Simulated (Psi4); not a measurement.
# BLYP/cc-pVDZ run of C2H5NS (SMILES [H]/N=C(/C)S)

What is the energy change on altering one bond length of C2H5NS at BLYP/cc-pVDZ? 

Program for the calculation: Psi4 1.11.

5 further runs of the same task are left out: 5 that didn't finish.

### 1 Starting point

The species is C2H5NS (9 atoms), meant as a singlet with charge 0. As SMILES, `[H]/N=C(/C)S`. The shape is that of a PBE0-D4/def2-TZVP optimisation. This is one conformer, not always the lowest.

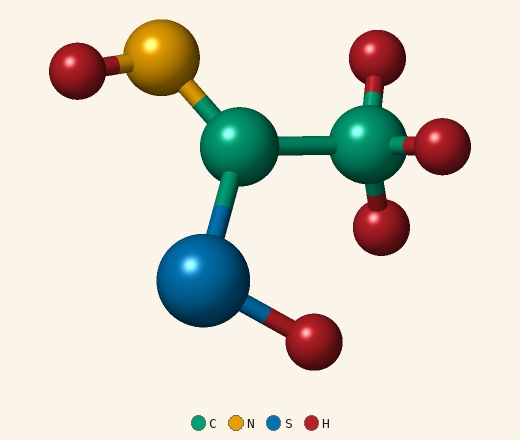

Viewed from a chosen angle; carbon teal, nitrogen amber, sulfur blue, hydrogen red.

### 2 Energy and gradient at BLYP/cc-pVDZ

File job.in:

```
memory 1600 mb

molecule {
  0 1
  C      0.539700     0.823300    -0.338400
  C     -0.043800    -0.522700    -0.054500
  N      0.371500    -1.552400    -0.654500
  S     -1.341500    -0.591100     1.162800
  H      0.969200     1.255300     0.568800
  H     -0.231300     1.507700    -0.700900
  H      1.316700     0.718700    -1.094000
  H     -0.111800    -2.401800    -0.366400
  H     -1.380200     0.716700     1.459800
  units angstrom
  symmetry c1
}

set globals {
  basis                cc-pVDZ
  puream               true
  e_convergence        1e-09
  d_convergence        1e-08
  scf_type             pk
  dft_radial_points    99
  dft_spherical_points 590
}

E, wfn = gradient('blyp', return_wfn=True)
oeprop(wfn, 'QUADRUPOLE', 'MAYER_INDICES', 'WIBERG_LOWDIN_INDICES')
```

On the command line:

```console
psi4 job.in job.out -n 1
```

job.out:

```text
Psi4 1.11 release

gradient() will perform analytic gradient computation.

   => Loading Basis Set <=

    Name: CC-PVDZ
    Role: ORBITAL
    Keyword: BASIS

         ---------------------------------------------------------
                                   SCF
                              RKS Reference
                        1 Threads,   1525 MiB Core
         ---------------------------------------------------------

  ==> Geometry <==

    Molecular point group: c1
    Full point group: C1

    Geometry (in Angstrom), charge = 0, multiplicity = 1:

       Center              X                  Y                   Z               Mass
    ------------   -----------------  -----------------  -----------------  -----------------
         C            0.955228791834     1.292800066363    -0.647188900284    12.000000000000
         C            0.371728791834    -0.053199933637    -0.363288900284    12.000000000000
         N            0.787028791834    -1.082899933637    -0.963288900284    14.003074004430
         S           -0.925971208166    -0.121599933637     0.854011099716    31.972071174400
         H            1.384728791834     1.724800066363     0.260011099716     1.007825032230
         H            0.184228791834     1.977200066363    -1.009688900284     1.007825032230
         H            1.732228791834     1.188200066363    -1.402788900284     1.007825032230
         H            0.303728791834    -1.932299933637    -0.675188900284     1.007825032230
         H           -0.964671208166     1.186200066363     1.151011099716     1.007825032230

  Running in c1 symmetry.

  Rotational constants: A =      0.32205  B =      0.16484  C =      0.11130 [cm^-1]
  Rotational constants: A =   9654.87600  B =   4941.89058  C =   3336.55518 [MHz]
  Nuclear repulsion =  154.765682074114466

  Charge       = 0
  Multiplicity = 1
  Electrons    = 40
  Nalpha       = 20
  Nbeta        = 20

  ==> Algorithm <==

  SCF Algorithm Type is PK.
  DIIS enabled.
  MOM disabled.
  Fractional occupation disabled.
  Guess Type is SAD.
  Energy threshold   = 1.00e-09
  Density threshold  = 1.00e-08
  Integral threshold = 1.00e-12

  ==> Primary Basis <==

  Basis Set: CC-PVDZ
    Blend: CC-PVDZ
    Number of shells: 41
    Number of basis functions: 85
    Number of Cartesian functions: 89
    Spherical Harmonics?: true
    Max angular momentum: 2

  ==> DFT Potential <==

   => LibXC <=

    Version 7.1.2

   => Composite Functional: BLYP <=

    BLYP GGA Exchange-Correlation Functional

    Deriv               =              1
    GGA                 =           TRUE
    Meta                =          FALSE

    Exchange Hybrid     =          FALSE
    MP2 Hybrid          =          FALSE

   => Exchange Functionals <=

    1.0000     XC_GGA_X_B88

   => Correlation Functionals <=

    1.0000     XC_GGA_C_LYP

   => LibXC Density Thresholds  <==

    XC_GGA_C_LYP:  1.00E-14
    XC_GGA_X_B88:  1.00E-15

   => Molecular Quadrature <=

    Radial Scheme          =       TREUTLER
    Pruning Scheme         =           NONE
    Nuclear Scheme         =       TREUTLER

    Blocking Scheme        =         OCTREE
    BS radius alpha        =              1
    Pruning alpha          =              1
    Radial Points          =             99
    Spherical Points       =            590
    Total Points           =         493123
    Total Blocks           =           3510
    Max Points             =            256
    Max Functions          =             85
    Weights Tolerance      =       1.00E-15

  ==> Integral Setup <==

  Using in-core PK algorithm.
   Calculation information:
      Number of atoms:                   9
      Number of AO shells:              41
      Number of primitives:            141
      Number of atomic orbitals:        89
      Number of basis functions:        85

      Integral cutoff                 1.00e-12
      Number of threads:                 1

  Performing in-core PK
  Using 13362680 doubles for integral storage.
  We computed 369105 shell quartets total.
  Whereas there are 371091 unique shell quartets.

  ==> DiskJK: Disk-Based J/K Matrices <==

    J tasked:                  Yes
    K tasked:                   No
    wK tasked:                  No
    Memory [MiB]:              398
    Schwarz Cutoff:          1E-12

  Cached 50.0% of DFT collocation blocks in 0.552 [GiB].

  Minimum eigenvalue in the overlap matrix is 4.2581799625E-03.
  Reciprocal condition number of the overlap matrix is 8.1212787117E-04.
    Using symmetric orthogonalization.

  ==> Pre-Iterations <==

  SCF Guess: Superposition of Atomic Densities via on-the-fly atomic UHF (no occupation information).

   -------------------------
    Irrep   Nso     Nmo
   -------------------------
     A         85      85
   -------------------------
    Total      85      85
   -------------------------

  ==> Iterations <==

                        Total Energy        Delta E     RMS |[F,P]|

   @RKS iter SAD:  -531.73498053318610   -5.31735e+02   0.00000e+00
   @RKS iter   1:  -531.56960443503704    1.65376e-01   1.17118e-02 ADIIS/DIIS
   @RKS iter   2:  -528.10109320711786    3.46851e+00   2.48984e-02 ADIIS/DIIS
   @RKS iter   3:  -531.86571242952812   -3.76462e+00   6.96886e-03 ADIIS/DIIS
   @RKS iter   4:  -532.05325655028275   -1.87544e-01   3.26700e-03 ADIIS/DIIS
   @RKS iter   5:  -532.07911230015179   -2.58557e-02   1.71184e-03 ADIIS/DIIS
   @RKS iter   6:  -532.08945545241841   -1.03432e-02   4.71124e-04 ADIIS/DIIS
   @RKS iter   7:  -532.09024455615963   -7.89104e-04   9.31578e-05 DIIS
   @RKS iter   8:  -532.09027626419766   -3.17080e-05   2.14996e-05 DIIS
   @RKS iter   9:  -532.09027800505748   -1.74086e-06   5.83712e-06 DIIS
   @RKS iter  10:  -532.09027815435923   -1.49302e-07   1.64932e-06 DIIS
   @RKS iter  11:  -532.09027816585774   -1.14985e-08   3.36785e-07 DIIS
   @RKS iter  12:  -532.09027816639173   -5.33987e-10   9.54570e-08 DIIS
   @RKS iter  13:  -532.09027816643277   -4.10409e-11   8.94870e-09 DIIS
  Energy and wave function converged.

  ==> Post-Iterations <==

   Electrons on quadrature grid:
      Ntotal   =   40.0000023041 ; deviation = 2.304e-06

    Orbital Energies [Eh]
    ---------------------

    Doubly Occupied:

       1A    -88.140265     2A    -14.002158     3A     -9.993234
       4A     -9.933348     5A     -7.685741     6A     -5.717374
       7A     -5.712828     8A     -5.706333     9A     -0.829552
      10A     -0.693902    11A     -0.649549    12A     -0.494197
      13A     -0.435498    14A     -0.388318    15A     -0.387310
      16A     -0.355196    17A     -0.300665    18A     -0.289542
      19A     -0.216476    20A     -0.210647

    Virtual:

      21A     -0.022791    22A     -0.015257    23A      0.037825
      24A      0.065077    25A      0.089883    26A      0.107976
      27A      0.108852    28A      0.200312    29A      0.261694
      30A      0.324455    31A      0.388363    32A      0.401624
      33A      0.422953    34A      0.451239    35A      0.460317
      36A      0.462275    37A      0.494052    38A      0.513143
      39A      0.517033    40A      0.552515    41A      0.583485
      42A      0.585940    43A      0.606853    44A      0.614597
      45A      0.652366    46A      0.660250    47A      0.741625
      48A      0.757402    49A      0.766953    50A      0.852272
      51A      0.892381    52A      0.910101    53A      0.950598
      54A      1.008346    55A      1.139149    56A      1.168914
      57A      1.239696    58A      1.299898    59A      1.343302
      60A      1.353086    61A      1.362222    62A      1.392531
      63A      1.439061    64A      1.503000    65A      1.575196
      66A      1.584253    67A      1.585697    68A      1.639168
      69A      1.711170    70A      1.749016    71A      1.790637
      72A      1.940585    73A      1.967204    74A      1.991426
      75A      2.025389    76A      2.092711    77A      2.200758
      78A      2.244919    79A      2.314818    80A      2.345010
      81A      2.414664    82A      2.450513    83A      2.482858
      84A      2.665818    85A      2.967869

    Final Occupation by Irrep:
              A
    DOCC [    20 ]
    NA   [    20 ]
    NB   [    20 ]

  @RKS Final Energy:  -532.09027816643277

   => Energetics <=

    Nuclear Repulsion Energy =            154.7656820741144656
    One-Electron Energy =               -1037.0703698309425818
    Two-Electron Energy =                 395.4699725980954668
    DFT Exchange-Correlation Energy =     -45.2555630077001538
    Empirical Dispersion Energy =           0.0000000000000000
    VV10 Nonlocal Energy =                  0.0000000000000000
    Total Energy =                       -532.0902781664327676

Computation Completed

Properties will be evaluated at   0.000000,   0.000000,   0.000000 [a0]

Properties computed using the SCF density matrix

 Multipole Moments:

 ------------------------------------------------------------------------------------
     Multipole            Electronic (a.u.)      Nuclear  (a.u.)        Total (a.u.)
 ------------------------------------------------------------------------------------

 L = 1.  Multiply by 2.5417464519 to convert [e a0] to [Debye]
 Dipole X            :         -2.6403589            2.4484268           -0.1919321
 Dipole Y            :         -3.2867990            3.8849040            0.5981049
 Dipole Z            :          1.8475940           -1.5464687            0.3011252
 Magnitude           :                                                    0.6965945

 ------------------------------------------------------------------------------------

	total time  =         35 seconds =       0.58 minutes

         ------------------------------------------------------------
                                   SCF GRAD
         ------------------------------------------------------------

  ==> Geometry <==

    Molecular point group: c1
    Full point group: C1

    Geometry (in Angstrom), charge = 0, multiplicity = 1:

       Center              X                  Y                   Z               Mass
    ------------   -----------------  -----------------  -----------------  -----------------
         C            0.955228791834     1.292800066363    -0.647188900284    12.000000000000
         C            0.371728791834    -0.053199933637    -0.363288900284    12.000000000000
         N            0.787028791834    -1.082899933637    -0.963288900284    14.003074004430
         S           -0.925971208166    -0.121599933637     0.854011099716    31.972071174400
         H            1.384728791834     1.724800066363     0.260011099716     1.007825032230
         H            0.184228791834     1.977200066363    -1.009688900284     1.007825032230
         H            1.732228791834     1.188200066363    -1.402788900284     1.007825032230
         H            0.303728791834    -1.932299933637    -0.675188900284     1.007825032230
         H           -0.964671208166     1.186200066363     1.151011099716     1.007825032230

  Nuclear repulsion =  154.765682074114466

  ==> Basis Set <==

  Basis Set: CC-PVDZ
    Blend: CC-PVDZ
    Number of shells: 41
    Number of basis functions: 85
    Number of Cartesian functions: 89
    Spherical Harmonics?: true
    Max angular momentum: 2

  ==> DirectJKGrad: Integral-Direct SCF Gradients <==

    Gradient:                    1
    J tasked:                  Yes
    K tasked:                   No
    wK tasked:                  No
    Integrals threads:           1
    Schwarz Cutoff:          1E-12

  ==> DFT Potential <==

   => LibXC <=

    Version 7.1.2

   => Composite Functional: BLYP <=

    BLYP GGA Exchange-Correlation Functional

    Deriv               =              1
    GGA                 =           TRUE
    Meta                =          FALSE

    Exchange Hybrid     =          FALSE
    MP2 Hybrid          =          FALSE

   => Exchange Functionals <=

    1.0000     XC_GGA_X_B88

   => Correlation Functionals <=

    1.0000     XC_GGA_C_LYP

   => LibXC Density Thresholds  <==

    XC_GGA_C_LYP:  1.00E-14
    XC_GGA_X_B88:  1.00E-15

   => Molecular Quadrature <=

    Radial Scheme          =       TREUTLER
    Pruning Scheme         =           NONE
    Nuclear Scheme         =       TREUTLER

    Blocking Scheme        =         OCTREE
    BS radius alpha        =              1
    Pruning alpha          =              1
    Radial Points          =             99
    Spherical Points       =            590
    Total Points           =         493123
    Total Blocks           =           3510
    Max Points             =            256
    Max Functions          =             85
    Weights Tolerance      =       1.00E-15

  -Total Gradient:
     Atom            X                  Y                   Z
    ------   -----------------  -----------------  -----------------
       1       -0.001368968769    -0.002063775480     0.000924742109
       2        0.001318124411    -0.010478505458    -0.003364312383
       3       -0.018515616709     0.013084316398     0.020174734306
       4        0.015419580819     0.012364341773    -0.012150453210
       5       -0.004557135041    -0.005134098881    -0.008617681209
       6        0.007069950905    -0.007566720402     0.003678327618
       7       -0.007879510682     0.000562810125     0.007567739032
       8        0.006855438098     0.012311231143    -0.004034465390
       9        0.001659840642    -0.013080398793    -0.004180417077

	total time  =         17 seconds =       0.28 minutes

Properties will be evaluated at   0.000000,   0.000000,   0.000000 [a0]
OEProp: No title given, name of density matrix used for the following properties is 'SCF density'

 Multipole Moments:

 ------------------------------------------------------------------------------------
     Multipole            Electronic (a.u.)      Nuclear  (a.u.)        Total (a.u.)
 ------------------------------------------------------------------------------------

 L = 1.  Multiply by 2.5417464519 to convert [e a0] to [Debye]
 Dipole X            :         -2.6403589            2.4484268           -0.1919321
 Dipole Y            :         -3.2867990            3.8849040            0.5981049
 Dipole Z            :          1.8475940           -1.5464687            0.3011252
 Magnitude           :                                                    0.6965945

 L = 2.  Multiply by 1.3450342976 to convert [e a0^2] to [Debye ang]
 Quadrupole XX       :       -133.6124785          108.3225433          -25.2899353
 Quadrupole XY       :        -21.3822963           22.1627486            0.7804523
 Quadrupole XZ       :         93.7598362          -93.0279530            0.7318832
 Quadrupole YY       :       -135.0237658          114.0140740          -21.0096918
 Quadrupole YZ       :         -0.6913138            0.6842700           -0.0070438
 Quadrupole ZZ       :       -119.3178062           93.9384045          -25.3794018
 Traceless XX        :         -4.2944617            2.8975360           -1.3969257
 Traceless YY        :         -5.7057489            8.5890667            2.8833178
 Traceless ZZ        :         10.0002106          -11.4866028           -1.4863921

 ------------------------------------------------------------------------------------

  Mayer Bond Indices:

  Irrep: 1 Size: 9 x 9

                 1                   2                   3                   4                   5

    1     0.00000000000000     1.06586717929819    -0.01124438686370     0.00517648715084     0.94415260802030
    2     1.06586717929819     0.00000000000000     2.11501919537850     1.06200172170871     0.01962629166576
    3    -0.01124438686370     2.11501919537850     0.00000000000000     0.11841744549009     0.02046994780299
    4     0.00517648715084     1.06200172170871     0.11841744549009     0.00000000000000     0.00317424602861
    5     0.94415260802030     0.01962629166576     0.02046994780299     0.00317424602861     0.00000000000000
    6     0.94412903984797     0.01962864982906     0.02049372497871     0.00315474219220    -0.00786809412763
    7     0.94165984176534     0.03183148176397     0.02509662734346     0.02353433962651    -0.00475291924611
    8     0.01664648718800     0.03035598239787     0.94948201740207     0.01188181599843     0.00197097727894
    9     0.00767700707752     0.01328056038556     0.02082287195883     0.95396241040509     0.00242613351490

                 6                   7                   8                   9

    1     0.94412903984797     0.94165984176534     0.01664648718800     0.00767700707752
    2     0.01962864982906     0.03183148176397     0.03035598239787     0.01328056038556
    3     0.02049372497871     0.02509662734346     0.94948201740207     0.02082287195883
    4     0.00315474219220     0.02353433962651     0.01188181599843     0.95396241040509
    5    -0.00786809412763    -0.00475291924611     0.00197097727894     0.00242613351490
    6     0.00000000000000    -0.00473951196780     0.00196183055493     0.00241437078596
    7    -0.00473951196780     0.00000000000000     0.00198797782449     0.00138839416373
    8     0.00196183055493     0.00198797782449     0.00000000000000     0.00133513314356
    9     0.00241437078596     0.00138839416373     0.00133513314356     0.00000000000000

  Atomic Valences:

 #  #
 Irrep: 1
      1:    3.914064263484464
      2:    4.357611062427622
      3:    3.258557443490956
      4:    2.181303208600477
      5:    0.979199190937765
      6:    0.979174752093393
      7:    1.016006231273588
      8:    1.015622221788283
      9:    1.003306881435160

  Wiberg Bond Indices using Orthogonal Lowdin Orbitals:

  Irrep: 1 Size: 9 x 9

                 1                   2                   3                   4                   5

    1     0.00000000000000     1.12818210896523     0.10605086001641     0.08073709759530     0.94333747513532
    2     1.12818210896523     0.00000000000000     2.19699292505016     1.27850836471000     0.05932801803741
    3     0.10605086001641     2.19699292505016     0.00000000000000     0.19497317655518     0.02259448120535
    4     0.08073709759530     1.27850836471000     0.19497317655518     0.00000000000000     0.00932535591448
    5     0.94333747513532     0.05932801803741     0.02259448120535     0.00932535591448     0.00000000000000
    6     0.94326624530488     0.05934075782473     0.02262466647309     0.00929937626395     0.03922939933635
    7     0.94386153585455     0.06003970874137     0.01958458051295     0.02105398209676     0.03877878230020
    8     0.02097994097831     0.12552716811251     1.03081511674818     0.02681178818081     0.00165786643824
    9     0.01023142315866     0.04099545352401     0.02018471309889     1.08177246664704     0.00225940270214

                 6                   7                   8                   9

    1     0.94326624530488     0.94386153585455     0.02097994097831     0.01023142315866
    2     0.05934075782473     0.06003970874137     0.12552716811251     0.04099545352401
    3     0.02262466647309     0.01958458051295     1.03081511674818     0.02018471309889
    4     0.00929937626395     0.02105398209676     0.02681178818081     1.08177246664704
    5     0.03922939933635     0.03877878230020     0.00165786643824     0.00225940270214
    6     0.00000000000000     0.03878229917941     0.00165651898562     0.00224265337945
    7     0.03878229917941     0.00000000000000     0.00185881348783     0.00138526850948
    8     0.00165651898562     0.00185881348783     0.00000000000000     0.00253754548007
    9     0.00224265337945     0.00138526850948     0.00253754548007     0.00000000000000

  Atomic Valences:

 #  #
 Irrep: 1
      1:    4.176646687008662
      2:    4.948914504965405
      3:    3.613820519660233
      4:    2.702481607963510
      5:    1.116510781069492
      6:    1.116441916747489
      7:    1.125344970682563
      8:    1.211844758411571
      9:    1.161608926499733

    Psi4 run time: 0:00:51.71
```

Wall time 53 s (1 thread of AMD EPYC 7R43 (Zen 3), shared host); peak memory 1 GiB.

(Part 1 of 2 ends here.)
